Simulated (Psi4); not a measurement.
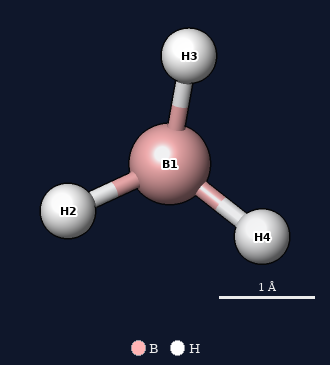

*The input geometry (ball-and-stick view, seen on its broad side; atoms are numbered from 1 in the order of the input).*

Bond lengths as drawn: B–H 1.25 Å.

**BH$_{3}$ (charge −1): single-point calculation**

BH$_{3}$, charge −1, multiplicity 2, computed with wB97M-V/def2-TZVPD, UKS (Psi4 1.11).

The geometry comes from this level: GFN2-xTB.

Input (calc.in):
```
memory 1600 MB

molecule {
  -1 2
  B      0.150430    -0.037330    -0.233800
  H      0.917080     0.452560     0.628490
  H     -0.279230    -1.161080     0.118390
  H     -0.788270     0.745860    -0.513080
  units angstrom
  symmetry c1
}

set basis def2-TZVPD
set reference uks
set puream true
set scf_type df
set dft_radial_points 99
set dft_spherical_points 590
set df_basis_scf def2-universal-jfit
set maxiter 150

e_tot = energy("wb97m-v")
print_variables()
```

Run as:
```bash
psi4 -n 1 calc.in calc.out
```

What the program printed:
```
Psi4 1.11 release

   => Loading Basis Set <=

    Name: DEF2-TZVPD
    Role: ORBITAL
    Keyword: BASIS

         ---------------------------------------------------------
                                   SCF
                              UKS Reference
                        1 Threads,   1525 MiB Core
         ---------------------------------------------------------

  ==> Geometry <==

    Molecular point group: c1
    Full point group: C1

    Geometry (in Angstrom), charge = -1, multiplicity = 2:

       Center              X                  Y                   Z               Mass
    ------------   -----------------  -----------------  -----------------  -----------------
         B            0.043214415134    -0.010724782058    -0.067165446866    11.009305360000
         H            0.809864415134     0.479165217942     0.795124553134     1.007825032230
         H           -0.386445584866    -1.134474782058     0.285024553134     1.007825032230
         H           -0.895485584866     0.772465217942    -0.346445446866     1.007825032230

  Running in c1 symmetry.

  Rotational constants: A =      6.75522  B =      6.75014  C =      3.89389 [cm^-1]
  Rotational constants: A = 202516.28132  B = 202364.18234  C = 116735.86038 [MHz]
  Nuclear repulsion =    7.097351203864816

  Charge       = -1
  Multiplicity = 2
  Electrons    = 9
  Nalpha       = 5
  Nbeta        = 4

  ==> Algorithm <==

  SCF Algorithm Type is DF.
  DIIS enabled.
  MOM disabled.
  Fractional occupation disabled.
  Guess Type is SAD.
  Energy threshold   = 1.00e-06
  Density threshold  = 1.00e-06
  Integral threshold = 1.00e-12

  ==> Primary Basis <==

  Basis Set: DEF2-TZVPD
    Blend: DEF2-TZVPD
    Number of shells: 28
    Number of basis functions: 64
    Number of Cartesian functions: 70
    Spherical Harmonics?: true
    Max angular momentum: 3

  ==> DFT Potential <==

   => LibXC <=

    Version 7.1.2

   => Composite Functional: WB97M-V <=

    wB97M-V Hyb-GGA Exchange-Correlation Functional

    Deriv               =              1
    GGA                 =           TRUE
    Meta                =           TRUE

    Exchange Hybrid     =           TRUE
    MP2 Hybrid          =          FALSE

   => Exchange-Correlation Functionals <=

    1.0000   wB97M-V exchange-correlation functional

   => Exact (HF) Exchange <=

    0.8500            HF,LR [omega = 0.3000]
    0.1500               HF

   => LibXC Density Thresholds  <==

    XC_HYB_MGGA_XC_WB97M_V:  1.00E-13

   => VV10 Non-Local Parameters <=

    VV10 B              =     6.0000E+00
    VV10 C              =     1.0000E-02

   => Molecular Quadrature <=

    Radial Scheme          =       TREUTLER
    Pruning Scheme         =           NONE
    Nuclear Scheme         =       TREUTLER

    Blocking Scheme        =         OCTREE
    BS radius alpha        =              1
    Pruning alpha          =              1
    Radial Points          =             99
    Spherical Points       =            590
    Total Points           =         227494
    Total Blocks           =           1698
    Max Points             =            256
    Max Functions          =             64
    Weights Tolerance      =       1.00E-15

   => Loading Basis Set <=

    Name: DEF2-UNIVERSAL-JFIT
    Role: JKFIT
    Keyword: DF_BASIS_SCF

  ==> Integral Setup <==

  DFHelper Memory: AOs need 0.008 GiB; user supplied 0.084 GiB.
  SCF_SUBTYPE=INCORE selected. In-core MEM_DF algorithm will be used.
  Using in-core AOs.

  ==> MemDFJK: Density-Fitted J/K Matrices <==

    J tasked:                   Yes
    K tasked:                   Yes
    wK tasked:                  Yes
    Omega:                3.000E-01
    Memory [MiB]:                86
    Algorithm:                 Core
    Schwarz Cutoff:           1E-12
    Mask sparsity (%):       0.0000
    Fitting Condition:        1E-10

   => Auxiliary Basis Set <=

  Basis Set: DEF2-UNIVERSAL-JFIT
    Blend: DEF2-UNIVERSAL-JFIT
    Number of shells: 30
    Number of basis functions: 82
    Number of Cartesian functions: 97
    Spherical Harmonics?: true
    Max angular momentum: 4

  Cached 100.0% of DFT collocation blocks in 1.033 [GiB].

  Minimum eigenvalue in the overlap matrix is 8.9396721106E-04.
  Reciprocal condition number of the overlap matrix is 1.2737261719E-04.
    Using symmetric orthogonalization.

  ==> Pre-Iterations <==

  SCF Guess: Superposition of Atomic Densities via on-the-fly atomic UHF (no occupation information).

   -------------------------
    Irrep   Nso     Nmo
   -------------------------
     A         64      64
   -------------------------
    Total      64      64
   -------------------------

  ==> Iterations <==

                           Total Energy        Delta E     RMS |[F,P]|

   @DF-UKS iter SAD:   -25.90508574881400   -2.59051e+01   0.00000e+00
   @DF-UKS iter   1:   -26.44906190046814   -5.43976e-01   5.98294e-03 DIIS/ADIIS
   @DF-UKS iter   2:   -26.53153766486828   -8.24758e-02   3.46962e-03 DIIS/ADIIS
   @DF-UKS iter   3:   -26.56709268010272   -3.55550e-02   1.89998e-04 DIIS/ADIIS
   @DF-UKS iter   4:   -26.56743960961144   -3.46930e-04   7.48389e-05 DIIS
   @DF-UKS iter   5:   -26.56751267329739   -7.30637e-05   2.41791e-05 DIIS
   @DF-UKS iter   6:   -26.56752804859642   -1.53753e-05   1.06566e-05 DIIS
   @DF-UKS iter   7:   -26.56753290260988   -4.85401e-06   4.78382e-06 DIIS
   @DF-UKS iter   8:   -26.56753419148304   -1.28887e-06   1.56953e-06 DIIS
   @DF-UKS iter   9:   -26.56753430020013   -1.08717e-07   3.68923e-07 DIIS
  Energy and wave function converged.

  ==> Post-Iterations <==

   Electrons on quadrature grid:
      Nalpha   =    5.0000003666 ; deviation = 3.666e-07
      Nbeta    =    3.9999999926 ; deviation = -7.410e-09
      Ntotal   =    9.0000003592 ; deviation = 3.592e-07

   @Spin Contamination Metric:   1.749689153E-03
   @S^2 Expected:                7.500000000E-01
   @S^2 Observed:                7.517496892E-01
   @S   Expected:                5.000000000E-01
   @S   Observed:                5.000000000E-01

    Orbital Energies [Eh]
    ---------------------

    Alpha Occupied:

       1A     -6.635277     2A     -0.362675     3A     -0.175497
       4A     -0.175366     5A     -0.006612

    Alpha Virtual:

       6A      0.172420     7A      0.286005     8A      0.286030
       9A      0.297744    10A      0.297752    11A      0.312373
      12A      0.318807    13A      0.318824    14A      0.335202
      15A      0.405075    16A      0.469106    17A      0.469187
      18A      0.473186    19A      0.514844    20A      0.522048
      21A      0.522069    22A      0.546302    23A      0.546323
      24A      0.550407    25A      0.636763    26A      0.637637
      27A      0.637691    28A      0.766528    29A      0.766553
      30A      0.828380    31A      0.917429    32A      0.917526
      33A      0.962391    34A      1.096698    35A      1.096787
      36A      1.216096    37A      1.404572    38A      1.486589
      39A      1.486688    40A      1.752971    41A      1.813487
      42A      1.813553    43A      1.898208    44A      2.030278
      45A      2.030473    46A      2.145084    47A      2.145160
      48A      2.158550    49A      2.227093    50A      2.287001
      51A      2.287032    52A      2.468706    53A      2.518641
      54A      2.519167    55A      2.710860    56A      2.711289
      57A      2.872836    58A      3.159684    59A      3.159865
      60A      3.178329    61A      3.425474    62A      3.425794
      63A      3.503902    64A     14.701223

    Beta Occupied:

       1A     -6.628714     2A     -0.342448     3A     -0.167535
       4A     -0.167405

    Beta Virtual:

       5A      0.168766     6A      0.237600     7A      0.284255
       8A      0.284280     9A      0.296176    10A      0.296179
      11A      0.319811    12A      0.321603    13A      0.321619
      14A      0.344774    15A      0.443900    16A      0.472945
      17A      0.473024    18A      0.474997    19A      0.514969
      20A      0.524749    21A      0.524767    22A      0.549732
      23A      0.549752    24A      0.561984    25A      0.647549
      26A      0.647894    27A      0.647934    28A      0.783185
      29A      0.783220    30A      0.856784    31A      0.938194
      32A      0.938291    33A      0.980352    34A      1.112110
      35A      1.112195    36A      1.265444    37A      1.429010
      38A      1.506283    39A      1.506385    40A      1.770765
      41A      1.847320    42A      1.847390    43A      1.945981
      44A      2.053688    45A      2.053893    46A      2.184733
      47A      2.184820    48A      2.200266    49A      2.275270
      50A      2.352253    51A      2.352275    52A      2.512290
      53A      2.537303    54A      2.537811    55A      2.756050
      56A      2.756482    57A      2.898165    58A      3.177474
      59A      3.177660    60A      3.201916    61A      3.475063
      62A      3.475415    63A      3.548497    64A     14.711610

    Final Occupation by Irrep:
              A
    DOCC [     4 ]
    SOCC [     1 ]
    NA   [     5 ]
    NB   [     4 ]

  @DF-UKS Final Energy:   -26.56753430020013

   => Energetics <=

    Nuclear Repulsion Energy =              7.0973512038648163
    One-Electron Energy =                 -50.5993520767370200
    Two-Electron Energy =                  20.2907687360934936
    DFT Exchange-Correlation Energy =      -3.3927771692607589
    Empirical Dispersion Energy =           0.0000000000000000
    VV10 Nonlocal Energy =                  0.0364750058393311
    Total Energy =                        -26.5675343002001334

  UHF NO Occupations:
  HONO-2 :    3  A 1.9997400
  HONO-1 :    4  A 1.9996447
  HONO-0 :    5  A 1.0000000
  LUNO+0 :    6  A 0.0003553
  LUNO+1 :    7  A 0.0002600
  LUNO+2 :    8  A 0.0002595
  LUNO+3 :    9  A 0.0000001

Computation Completed

Properties will be evaluated at   0.000000,   0.000000,   0.000000 [a0]

Properties computed using the SCF density matrix

 Multipole Moments:

 ------------------------------------------------------------------------------------
     Multipole            Electronic (a.u.)      Nuclear  (a.u.)        Total (a.u.)
 ------------------------------------------------------------------------------------

 L = 1.  Multiply by 2.5417464519 to convert [e a0] to [Debye]
 Dipole X            :          0.2760872           -0.4837598           -0.2076726
 Dipole Y            :         -0.0683979            0.1200576            0.0516597
 Dipole Z            :         -0.4274443            0.7518775            0.3244332
 Magnitude           :                                                    0.3886561

 ------------------------------------------------------------------------------------

	total time  =         25 seconds =       0.42 minutes

  Variable Map:
  ----------------------------------------------------------------------------
  "CURRENT ENERGY"              =>     -26.567534300200
  "CURRENT REFERENCE ENERGY"    =>     -26.567534300200
  "DD SOLVATION ENERGY"         =>       0.000000000000
  "DFT FUNCTIONAL TOTAL ENERGY" =>     -26.567534300200
  "DFT TOTAL ENERGY"            =>     -26.567534300200
  "DFT VV10 ENERGY"             =>       0.036475005839
  "DFT XC ENERGY"               =>      -3.392777169261
  "GRID ELECTRONS ALPHA"        =>       5.000000366574
  "GRID ELECTRONS BETA"         =>       3.999999992590
  "GRID ELECTRONS TOTAL"        =>       9.000000359164
  "NUCLEAR REPULSION ENERGY"    =>       7.097351203865
  "ONE-ELECTRON ENERGY"         =>     -50.599352076737
  "PCM POLARIZATION ENERGY"     =>       0.000000000000
  "PE ENERGY"                   =>       0.000000000000
  "SCF ITERATION ENERGY"        =>     -26.567534300200
  "SCF ITERATIONS"              =>       9.000000000000
  "SCF TOTAL ENERGY"            =>     -26.567534300200
  "TWO-ELECTRON ENERGY"         =>      20.290768736093
  "XC GRID RADIAL POINTS"       =>      99.000000000000
  "XC GRID SPHERICAL POINTS"    =>     590.000000000000
  "XC GRID TOTAL POINTS"        =>  227494.000000000000

  Array Variable Map:
  ----------------------------------------------------------------------------
  "CURRENT DIPOLE"              =>      -0.207672611493 ... 0.324433182151 1 by 3
  "SCF DIPOLE"                  =>      -0.207672611493 ... 0.324433182151 1 by 3
  "SCF TOTAL ENERGIES"          =>     -25.905085748814 ... -26.567534300200 1 by 10

    Psi4 run time: 0:00:25.03
```

Key numbers:

- outcome: converged
- total energy: −26.567534 hartree
- basis functions: 64
- ⟨S²⟩: 0.752
- hardware: 1 thread of Intel Xeon (Granite Rapids), 16 GiB of memory available, shared host
- wall time: 26 s
- peak memory: 1.3 GiB

Remarks:

These settings are looser than, or depart from, a standard set-up, so the numbers are not reference values for this system. The record of the run, not the program, notes: Coulomb fitting set used for exchange.
